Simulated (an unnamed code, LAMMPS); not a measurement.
# Liquid Al at 1300 K (112 atoms): cheaper and dearer calculations compared, part 3 of 3

Aim: see how far forces, energy and pressure of liquid Al at 1300 K (112 atoms) move when the settings change, and what each change costs. A setting counts as converged where the r.m.s. difference of forces stays under 1 % of the r.m.s. force.

unnamed code; Kohn-Sham DFT, PBE, PAW (set soft_2), plane waves.

The cell: 112 Al. The starting topology of bonds comes from the classical model.

So far. Step 7 (Cutoff 250 eV): Forces differ from the reference by 34 meV/Å r.m.s., 3.3 % of their size, over a tolerance of 1 %; the energy by +99 meV/atom and the pressure by +0.79 GPa. The setting is coarser than the default on purpose. Step 8 (Support functions low): Forces differ from the reference by 0.32 meV/Å r.m.s., 0.031 % of their size, well within a tolerance of 1 %; the energy by -0.60 meV/atom.

**10. What the reference run shows (continued)**

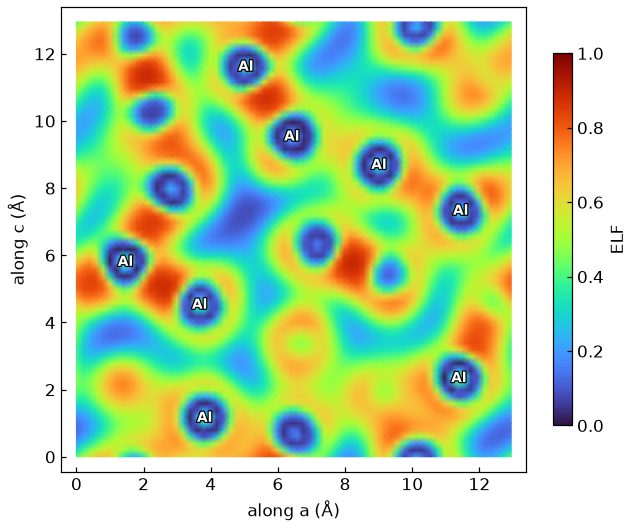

ELF in the ac plane at fractional y = 0.421, with atoms of Al within 0.2 Å of it. It is the smooth field of the valence electrons, not physical close to the nuclei. The map starts off the cell's origin, so that atoms lie inside it.

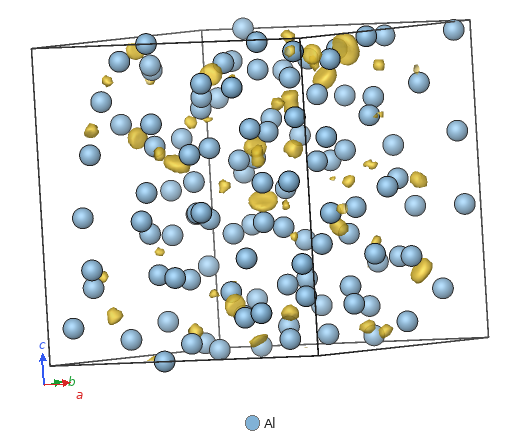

Surface of ELF = 0.85.

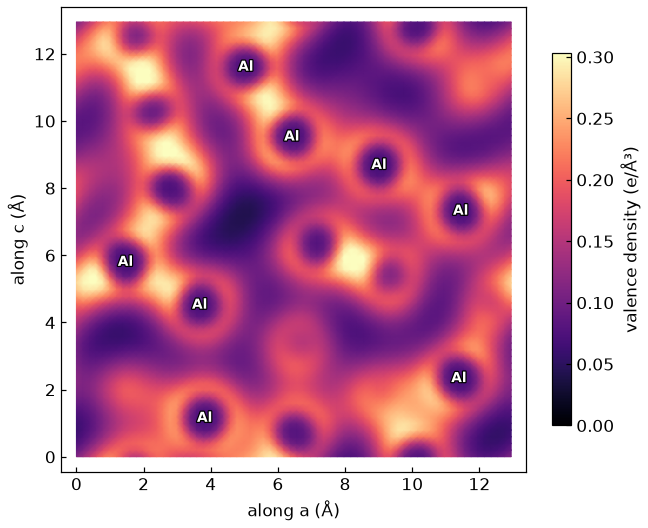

Valence density in the ac plane at fractional y = 0.421, with atoms of Al within 0.2 Å of it. It is the smooth field of the valence electrons, not physical close to the nuclei. The map starts off the cell's origin, so that atoms lie inside it.

Löwdin charges run from -0.15 to +0.15 e, about a mean that is the spilled charge alone. Among metals such projection charges depend strongly on the orbitals used and are no measure of ionicity. Within 0.4 eV of the Fermi level the largest share is Al p (74 % of the projected weight).

**11. Structure statistics**

These statistics describe the geometry on which the runs were made.

Density 2.31 g/cm³, 19.38 Å³ an atom.

Pair distribution function in bins of 0.2 Å:

```csv
r (Å),total
2.00,0.03
2.20,0.11
2.40,0.72
2.60,1.80
2.80,2.25
3.00,1.81
3.20,1.29
3.40,1.04
3.60,0.84
3.80,0.59
4.00,0.66
4.20,0.80
4.40,0.76
4.60,0.84
4.80,1.10
5.00,1.21
5.20,1.08
5.40,1.25
5.60,1.21
5.80,0.98
6.00,0.96
6.20,0.96
6.40,0.88
```

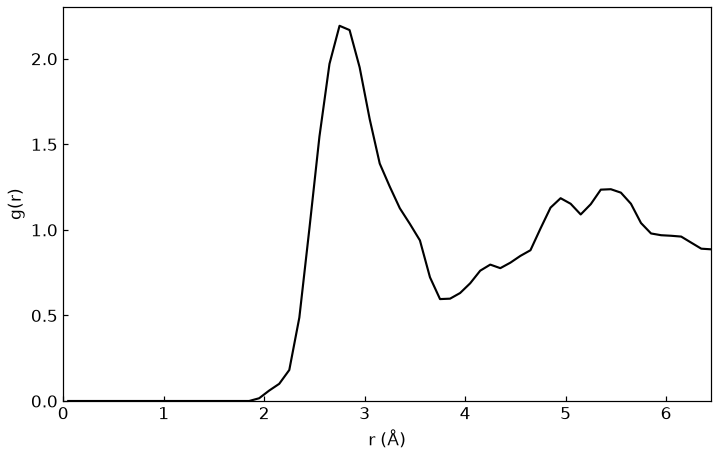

Pair distribution functions, lightly smoothed.

Bonds by pair of elements; cutoffs follow the first minimum of g(r), held within bounds set by covalent radii, and pairs that aren't listed don't count as bonded:

```csv
pair A-B,cutoff (Å),bonds,mean length (Å),spread (Å),shortest (Å),B about A,A about B
Al-Al,3.73,638,3.03,0.354,2.10,11.4,11.4
```

How many atoms have how many bonded neighbours:

```csv
element,mean,9,10,11,12,13,14,15
Al,11.4,7,19,34,34,13,3,2
```

Bond length by coordination (bonds to H left out):

```csv
element,coordination,atoms,mean bond length (Å)
Al,9,7,2.92
Al,10,19,2.97
Al,11,34,3.03
Al,12,34,3.06
Al,13,13,3.08
Al,14,3,3.05
Al,15,2,3.19
```

The first maximum of g(r) stands at about 2.8 Å. With the cutoffs above, 30 % of Al atoms have 11 and as many 12 bonded neighbours. Bonds at Al atoms with 9 neighbours average 2.92 Å, against 3.05 Å at those with 14.

A closer look about Al101, which bears the longest force: 10 atoms, nearest first, numbered in the order of the input, with positions taken from that point.

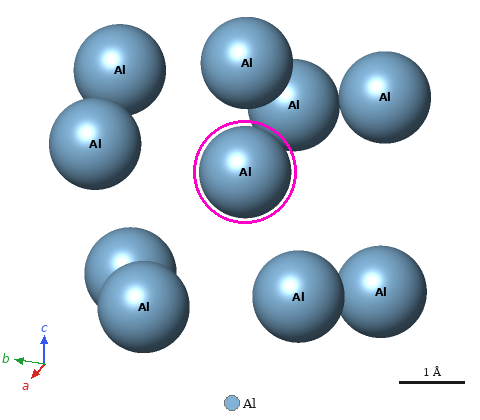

The atoms of the table, within 3.6 Å (arrows a, b, c point along x, y, z); some may hide others; the central atom is ringed.

```csv
atom,x,y,z,distance (Å),bonds,Löwdin charge (e),Fx,Fy,Fz (eV/Å)
Al101,0.00,0.00,0.00,0.00,9,-0.07,-2.72,2.92,-4.42
Al107,0.73,-1.07,1.65,2.10,13,0.06,2.08,-3.22,4.37
Al34,2.02,1.14,-1.02,2.53,12,0.04,0.32,-0.89,-0.85
Al4,-2.23,-1.48,0.52,2.72,12,0.03,1.42,0.06,-1.01
Al33,0.64,-2.47,-1.35,2.89,12,0.10,0.47,1.17,1.22
Al37,-0.81,2.77,-0.33,2.90,11,0.09,0.00,-0.49,0.73
Al106,-0.11,1.71,-2.64,3.15,10,-0.06,0.09,0.41,0.73
Al54,-1.56,-0.30,-2.78,3.20,12,0.08,-1.62,-0.44,0.64
Al3,1.87,1.37,2.35,3.30,11,0.05,0.73,0.11,-0.19
Al91,-3.36,1.21,0.16,3.58,11,0.05,1.00,-0.62,0.43
```

The column of bonds counts only the pairs Al-Al within 3.73 Å; other neighbours, such as metal atoms beside each other in a compound, aren't counted, and periodic images can show an atom twice.

**12. Summary of results**

- free energy per atom: -537.1578 eV/atom
- pressure: 1.576 GPa
- r.m.s. force component: 1.02 eV/Å
- wall time of the 6 DFT runs: 9.9 min

Tightening the reference moves its forces by 0.015 % with a cutoff of 500 eV, within the tolerance. No finished run tests a denser k-mesh on its own, so convergence there is open, and in a cell without a clear gap sampling can be the largest error. Of the other numerical variants, support functions high (0.022 %) and support functions low (0.031 %) stay within 1 % of the reference; cutoff 250 eV (3.3 %) and Γ point alone (8.7 %) lie over 1 %. Differences between support functions and plane waves include what basis error the plane-wave run still has.

145 levels are partly filled, by over 2 % (on the run's k-points), as in a metal. With the cutoffs above, 30 % of Al atoms have 11 and as many 12 bonded neighbours.

What to keep in mind: The force components of 1.0 eV/Å r.m.s. come partly from thermal motion and partly from the difference between the classical potential and DFT. The pressure of 1.6 GPa is that of one thermal frame, in which the classical model's bond lengths enter as well as the volume, without the kinetic term.

Measured cost of this study's runs, whether or not they are used above (Al, 112 atoms), on shared hosts:

| program | run | level | k-mesh | cutoff | hardware | wall time |
| --- | --- | --- | --- | --- | --- | --- |
| unnamed code | SCF and DOS | PBE | 2×2×2 | 420 eV | 4 threads of Intel Xeon Platinum 8488C (Sapphire Rapids) | 2.3 min |
| unnamed code | SCF and DOS | PBE | 2×2×2 | 500 eV | 4 threads of Intel Xeon Platinum 8488C (Sapphire Rapids) | 3.1 min |
| unnamed code | SCF | PBE, high-accuracy support functions | 2×2×2 | 420 eV | 4 threads of Intel Xeon Platinum 8488C (Sapphire Rapids) | 2.2 min |
| unnamed code | SCF and DOS (altered settings) | PBE | 1×1×1 | 420 eV | 4 threads of Intel Xeon Platinum 8488C (Sapphire Rapids) | 13 s |
| unnamed code | SCF and DOS (altered settings) | PBE | 2×2×2 | 250 eV | 4 threads of Intel Xeon Platinum 8488C (Sapphire Rapids) | 64 s |
| unnamed code | SCF | PBE, low-accuracy support functions | 2×2×2 | 420 eV | 4 threads of Intel Xeon Platinum 8488C (Sapphire Rapids) | 61 s |

[Logs are printed without paths, hosts, clocks, repeated set-up lines and the standing remarks that a program may print on its own settings, such as how far it seeks lower states.]

[Hosts, paths, dates, database ids (printed as entryN), source tags and the programs' standing remarks are cut or masked in the printed files.]
